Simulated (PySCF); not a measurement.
**One shape, several levels: C5H6 (Cyclopropylacetylene)**

Wanted: a comparison of 4 runs (B3LYP/6-31G*, TPSS/def2-SVPD, r2SCAN/def2-SVPD, M06-2X/aug-cc-pVDZ) of C5H6 (Cyclopropylacetylene). The job is set up through a Python script.

The results are computed with PySCF 2.14.0.

## 1. The system as given

C5H6: 11 atoms, total charge 0, spin state singlet. As SMILES, `C#CC1CC1`. The shape is that of a PBE0-D4/def2-TZVP optimisation.

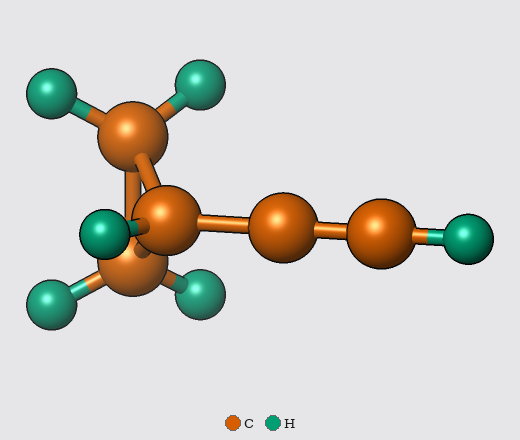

Viewed from a chosen angle; carbon orange, hydrogen teal.

## 2. Energy and forces at B3LYP/6-31G(d) (Cartesian functions) (run 1)

calc.py reads:

```python
# Cyclopropylacetylene
import pyscf.grad
from pyscf import gto, dft

mol = gto.Mole()
mol.atom = '''
C     -1.663053     4.404328     0.363205
C     -0.480331     2.471743     0.516500
C      0.919352     0.165691     0.691545
C     -0.458466    -2.330240     0.661121
C      1.078656    -1.564277    -1.569077
H     -2.707335     6.117081     0.230320
H      2.588755     0.263409     1.876611
H      0.259403    -3.803697     1.885115
H     -2.494930    -2.254235     0.497489
H      2.865562    -2.504756    -1.896151
H      0.092389    -0.965008    -3.256678
'''
mol.unit = 'bohr'
mol.cart = True
mol.verbose = 4
mol.basis = '6-31g*'
mol.max_memory = 1860
mol.spin = 0
mol.build()

myscf = dft.RKS(mol)
myscf.xc = 'b3lyp'
myscf.grids.level = 5
myscf.conv_tol = 1e-10
myscf.kernel()
if not myscf.converged:
    myscf = myscf.newton().run(myscf.mo_coeff, myscf.mo_occ)

e_tot = myscf.e_tot
print(f'total energy: {e_tot:.8f} hartree')
grad = myscf.Gradients().kernel()
myscf.analyze()
```

Started as:

```
$ OMP_NUM_THREADS=1 python calc.py
```

Standard output:

```text
PySCF version 2.14.0

[... 99 lines left out ...]
One-electron Energy =                 -552.640551469239767
[... 10 lines left out ...]
MO #6   energy= -0.873901028750351 occ= 2
[... 8 lines left out ...]
MO #15  energy= -0.338053954381919 occ= 2
[... 8 lines left out ...]
MO #24  energy= 0.148139743384145  occ= 0
[... 8 lines left out ...]
MO #33  energy= 0.502153841447221  occ= 0
[... 8 lines left out ...]
MO #42  energy= 0.730688961696843  occ= 0
[... 8 lines left out ...]
MO #51  energy= 0.961523791816756  occ= 0
[... 8 lines left out ...]
MO #60  energy= 1.58590939648422   occ= 0
[... 8 lines left out ...]
MO #69  energy= 1.98214200511141   occ= 0
[... 8 lines left out ...]
MO #78  energy= 2.6751818094022    occ= 0
[... 8 lines left out ...]
MO #87  energy= 4.75582751732956   occ= 0
[... 62 lines left out ...]
pop of  4  C 1s           1.99987
pop of  4  C 2s           0.97882
pop of  4  C 3s           0.00353
pop of  4  C 2px          1.10839
pop of  4  C 2py          1.09922
pop of  4  C 2pz          0.98489
pop of  4  C 3px          0.00423
pop of  4  C 3py          0.00253
pop of  4  C 3pz          0.00782
pop of  4  C 3dxx         0.00094
pop of  4  C 3dxy         0.00139
pop of  4  C 3dxz         0.00203
pop of  4  C 3dyy         0.00095
pop of  4  C 3dyz         0.00150
pop of  4  C 3dzz         0.00091
pop of  5  H 1s           0.83223
pop of  5  H 2s           0.01095
pop of  6  H 1s           0.86913
pop of  6  H 2s           0.00873
pop of  7  H 1s           0.88002
pop of  7  H 2s           0.00828
pop of  8  H 1s           0.87416
pop of  8  H 2s           0.00881
pop of  9  H 1s           0.88003
pop of  9  H 2s           0.00831
pop of  10  H 1s          0.87415
pop of  10  H 2s          0.00875
 ** Mulliken atomic charges  **
charge of    0C =     -0.21694
charge of    1C =     -0.03200
charge of    2C =     -0.09339
charge of    3C =     -0.19711
charge of    4C =     -0.19701
charge of    5H =      0.15683
charge of    6H =      0.12214
charge of    7H =      0.11170
charge of    8H =      0.11703
charge of    9H =      0.11165
charge of   10H =      0.11710
Dipole moment(X, Y, Z, Debye):  0.27120, -0.79182, -0.08452
```

Wall time 57 s (1 thread of Intel Xeon at 2.50GHz (Skylake/Cascade Lake), shared host); peak memory 0.88 GiB.

## 3. Energy and gradient at TPSS/def2-SVPD (run 2)

job.py reads:

```python
import pyscf.grad
from pyscf import gto, dft

mol = gto.M(
    atom='''
C   -0.880050   2.330670   0.192200
C   -0.254180   1.307990   0.273320
C    0.486500   0.087680   0.365950
C   -0.242610  -1.233110   0.349850
C    0.570800  -0.827780  -0.830320
H   -1.432660   3.237020   0.121880
H    1.369910   0.139390   0.993060
H    0.137270  -2.012830   0.997560
H   -1.320260  -1.192890   0.263260
H    1.516390  -1.325460  -1.003400
H    0.048890  -0.510660  -1.723360
''',
    spin=0,
    verbose=4,
    max_memory=1860,
    basis='def2-svpd',
)

myscf = dft.RKS(mol, xc='tpss')
myscf.conv_tol = 1e-10
myscf.grids.level = 5
myscf.kernel()
if not myscf.converged:
    myscf = myscf.newton().run(myscf.mo_coeff, myscf.mo_occ)

etot = myscf.e_tot
print('Final energy', etot)
grad = myscf.Gradients().kernel()
dip = myscf.dip_moment()
pop, q = myscf.mulliken_pop()
```

Started as:

```
$ OMP_NUM_THREADS=1 python job.py
```

Standard output:

```text
PySCF version 2.14.0

[... 82 lines left out ...]
converged SCF energy = -193.947159338062
Final energy -193.94715933806157
[... 12 lines left out ...]
Dipole moment(X, Y, Z, Debye):  0.33216, -0.91560, -0.08492
[... 121 lines left out ...]
pop of  7 H 2pz           0.00798
pop of  7 H 3px          -0.05068
pop of  7 H 3py           0.00490
pop of  7 H 3pz           0.01911
pop of  8 H 1s            0.78213
pop of  8 H 2s            0.41892
pop of  8 H 2px           0.01378
pop of  8 H 2py           0.00396
pop of  8 H 2pz           0.00457
pop of  8 H 3px           0.01985
pop of  8 H 3py          -0.01827
pop of  8 H 3pz          -0.00805
pop of  9 H 1s            0.78326
pop of  9 H 2s            0.38926
pop of  9 H 2px           0.01163
pop of  9 H 2py           0.00699
pop of  9 H 2pz           0.00366
pop of  9 H 3px           0.00487
pop of  9 H 3py          -0.00394
pop of  9 H 3pz          -0.02755
pop of  10 H 1s           0.78212
pop of  10 H 2s           0.41864
pop of  10 H 2px          0.00661
pop of  10 H 2py          0.00554
pop of  10 H 2pz          0.01017
pop of  10 H 3px         -0.03206
pop of  10 H 3py          0.00591
pop of  10 H 3pz          0.01965
 ** Mulliken atomic charges  **
charge of    0C =     -1.39038
charge of    1C =      1.56605
charge of    2C =     -0.08663
charge of    3C =      0.48926
charge of    4C =      0.48891
charge of    5H =     -0.03709
charge of    6H =     -0.26072
charge of    7H =     -0.16776
charge of    8H =     -0.21690
charge of    9H =     -0.16818
charge of   10H =     -0.21657
```

Run time: 3 min. Hardware: 1 thread of Intel Xeon at 2.50GHz (Skylake/Cascade Lake), shared host; peak memory 1.7 GiB.

## 4. Energy and gradient at r2SCAN/def2-SVPD (run 3)

geometry.xyz reads:

```xyz
11

C     -0.880050     2.330670     0.192200
C     -0.254180     1.307990     0.273320
C      0.486500     0.087680     0.365950
C     -0.242610    -1.233110     0.349850
C      0.570800    -0.827780    -0.830320
H     -1.432660     3.237020     0.121880
H      1.369910     0.139390     0.993060
H      0.137270    -2.012830     0.997560
H     -1.320260    -1.192890     0.263260
H      1.516390    -1.325460    -1.003400
H      0.048890    -0.510660    -1.723360
```

run.py reads:

```python
import pyscf.grad
from pyscf import gto, dft

mol = gto.Mole()
mol.atom = 'geometry.xyz'
mol.verbose = 4
mol.basis = 'def2-svpd'
mol.spin = 0
mol.max_memory = 1860
mol.build()

mf = dft.RKS(mol, xc='r2scan')
mf.grids.level = 5
mf.conv_tol = 1e-10
mf.kernel()
if not mf.converged:
    mf = mf.newton().run(mf.mo_coeff, mf.mo_occ)

etot = mf.e_tot
print('E = %.10f Eh' % etot)
grad = mf.Gradients().kernel()
dip = mf.dip_moment()
pop, q = mf.mulliken_pop()
```

Started as:

```
$ OMP_NUM_THREADS=1 python run.py
```

Standard output:

```text
PySCF version 2.14.0

[... 84 lines left out ...]
converged SCF energy = -193.778317720163
[... 13 lines left out ...]
Dipole moment(X, Y, Z, Debye):  0.34399, -0.95254, -0.08943
[... 121 lines left out ...]
pop of  7 H 2pz           0.00927
pop of  7 H 3px          -0.04986
pop of  7 H 3py           0.00216
pop of  7 H 3pz           0.01417
pop of  8 H 1s            0.76563
pop of  8 H 2s            0.45328
pop of  8 H 2px           0.01539
pop of  8 H 2py           0.00488
pop of  8 H 2pz           0.00561
pop of  8 H 3px           0.01436
pop of  8 H 3py          -0.01777
pop of  8 H 3pz          -0.00877
pop of  9 H 1s            0.76692
pop of  9 H 2s            0.41163
pop of  9 H 2px           0.01310
pop of  9 H 2py           0.00824
pop of  9 H 2pz           0.00454
pop of  9 H 3px          -0.00207
pop of  9 H 3py          -0.00716
pop of  9 H 3pz          -0.02425
pop of  10 H 1s           0.76561
pop of  10 H 2s           0.45302
pop of  10 H 2px          0.00773
pop of  10 H 2py          0.00663
pop of  10 H 2pz          0.01152
pop of  10 H 3px         -0.03330
pop of  10 H 3py          0.00305
pop of  10 H 3pz          0.01802
 ** Mulliken atomic charges  **
charge of    0C =     -1.34759
charge of    1C =      1.54037
charge of    2C =     -0.08117
charge of    3C =      0.51175
charge of    4C =      0.51149
charge of    5H =     -0.07218
charge of    6H =     -0.25627
charge of    7H =     -0.17056
charge of    8H =     -0.23261
charge of    9H =     -0.17095
charge of   10H =     -0.23229
```

Wall time 3.4 min (1 thread of Intel Xeon at 2.50GHz (Skylake/Cascade Lake), shared host); peak memory 1.7 GiB.

## 5. Energy and gradient at M06-2X/aug-cc-pVDZ (run 4)

job.py reads:

```python
# Cyclopropylacetylene
from pyscf import gto, dft

mol = gto.Mole()
mol.atom = '''
C   -0.880050   2.330670   0.192200
C   -0.254180   1.307990   0.273320
C    0.486500   0.087680   0.365950
C   -0.242610  -1.233110   0.349850
C    0.570800  -0.827780  -0.830320
H   -1.432660   3.237020   0.121880
H    1.369910   0.139390   0.993060
H    0.137270  -2.012830   0.997560
H   -1.320260  -1.192890   0.263260
H    1.516390  -1.325460  -1.003400
H    0.048890  -0.510660  -1.723360
'''
mol.max_memory = 1860
mol.spin = 0
mol.basis = 'aug-cc-pvdz'
mol.verbose = 4
mol.build()

ks = dft.RKS(mol, xc='m06-2x')
ks.grids.level = 5
ks.conv_tol = 1e-10
ks.kernel()
if not ks.converged:
    ks = ks.newton().run(ks.mo_coeff, ks.mo_occ)

e_tot = ks.e_tot
print('E = %.10f Eh' % e_tot)
grad = ks.nuc_grad_method().kernel()
dip = ks.dip_moment()
pop, q = ks.mulliken_pop()
```

Started as:

```
$ OMP_NUM_THREADS=1 python job.py
```

Standard output:

```text
PySCF version 2.14.0

[... 80 lines left out ...]
converged SCF energy = -193.975659757931
[... 13 lines left out ...]
Dipole moment(X, Y, Z, Debye):  0.32827, -0.91222, -0.08644
[... 142 lines left out ...]
pop of  7 H 3pz          -0.00149
pop of  8 H 1s            0.78729
pop of  8 H 2s            0.84194
pop of  8 H 3s            0.00884
pop of  8 H 2px           0.01695
pop of  8 H 2py           0.00406
pop of  8 H 2pz           0.00475
pop of  8 H 3px          -0.00468
pop of  8 H 3py          -0.02218
pop of  8 H 3pz          -0.02035
pop of  9 H 1s            0.78959
pop of  9 H 2s            0.79417
pop of  9 H 3s            0.00260
pop of  9 H 2px           0.01415
pop of  9 H 2py           0.00772
pop of  9 H 2pz           0.00381
pop of  9 H 3px          -0.01322
pop of  9 H 3py          -0.00761
pop of  9 H 3pz          -0.03954
pop of  10 H 1s           0.78728
pop of  10 H 2s           0.84192
pop of  10 H 3s           0.00887
pop of  10 H 2px          0.00740
pop of  10 H 2py          0.00611
pop of  10 H 2pz          0.01225
pop of  10 H 3px         -0.03761
pop of  10 H 3py         -0.00750
pop of  10 H 3pz         -0.00214
 ** Mulliken atomic charges  **
charge of    0C =      1.17600
charge of    1C =     -1.20951
charge of    2C =      1.46720
charge of    3C =      1.09879
charge of    4C =      1.09865
charge of    5H =     -0.76495
charge of    6H =     -0.52967
charge of    7H =     -0.55164
charge of    8H =     -0.61661
charge of    9H =     -0.55167
charge of   10H =     -0.61659
```

Run time: 4.6 min. Hardware: 1 thread of Intel Xeon at 2.50GHz (Skylake/Cascade Lake), shared host; peak memory 2.2 GiB.

## 6. All runs side by side

```csv
run,level,Cartesian functions,energy (Eh),dipole moment (D),HOMO energy (eV),LUMO energy (eV),wall time
1,B3LYP/6-31G* (Cartesian functions),yes,-194.036002,0.84,-6.57,1.44,57 s
2,TPSS/def2-SVPD,no,-193.947159,0.98,-6.05,0.08,3 min
3,r2SCAN/def2-SVPD,no,-193.778318,1.02,-6.26,0.28,3.4 min
4,M06-2X/aug-cc-pVDZ,no,-193.975660,0.97,-8.34,-0.04,4.6 min
```

## 7. Outcome

| quantity | value |
| --- | --- |
| run 4: total energy | -193.97566 Eh |
| run 4: dipole moment | 0.97 D |
| run 4: HOMO energy | -8.34 eV |
| run 4: LUMO energy | -0.04 eV |
| run 4: HOMO–LUMO gap | 8.30 eV |
| run 4: largest force on an atom | 0.764 eV/Å |

In words: The dipole moment (its size) runs from 0.84 D (B3LYP/6-31G*) to 1.02 D (r2SCAN/def2-SVPD). The two ends differ in method and basis. The HOMO–LUMO gap runs from 6.13 eV (TPSS/def2-SVPD) to 8.30 eV (M06-2X/aug-cc-pVDZ). Totals of different functionals can't be ranked against each other. All runs together took 12 min, the longest 4.6 min.
